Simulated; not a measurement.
```xyz
4
Lattice="4.3384 0.0000 0.0000 -2.1692 3.7572 0.0000 0.0000 0.0000 19.0542" Properties=species:S:1:pos:R:3 pbc="T T T"
Ge    0.0000    2.5048    5.2771
Sn    2.1692    1.2524    4.5000
Ge    1.4462    1.6698   10.7542
Sn   -0.7231    2.9223    9.9772
```

A point of a scan over the structure, not its minimum; PAW files of the earlier set (soft_1).

The calculation used DFT PBE+D3(BJ), scalar-relativistic, plane waves, PAW.

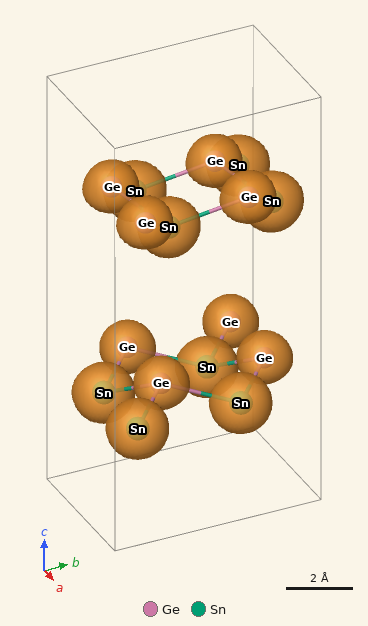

SnGe (slab). Isosurface of the valence pseudo-density at 0.6 e/Å³ (orange), seen slightly off an axis. Sticks mark near contacts.

In a PAW calculation such maps are meaningful between the atoms, not at the nuclei.

Question: How is the density connected at this value?

Answer: At this value the density breaks into separate islands; it holds about 70 % of the electrons treated as valence (semicore included). It bridges none of the near contacts. It is pinched off along the sampled Sn–Ge (2.62 Å) contacts. On the grid the lowest density along these lines, outside the cores, is 0.42 e/Å³ (Sn–Ge, 2.62 Å).

The PBE+D3(BJ) single point behind this (4 atoms in its input) took 34 s of wall time on one thread of Arm Neoverse V1, with a peak memory of 0.53 GiB. Launch command: `dft run input.yaml --threads 1 --pin off --max-ram 3072MiB --backend cpu --events-out ev --progress --plain --runs-dir out`. The host was shared, and the program was a development build.
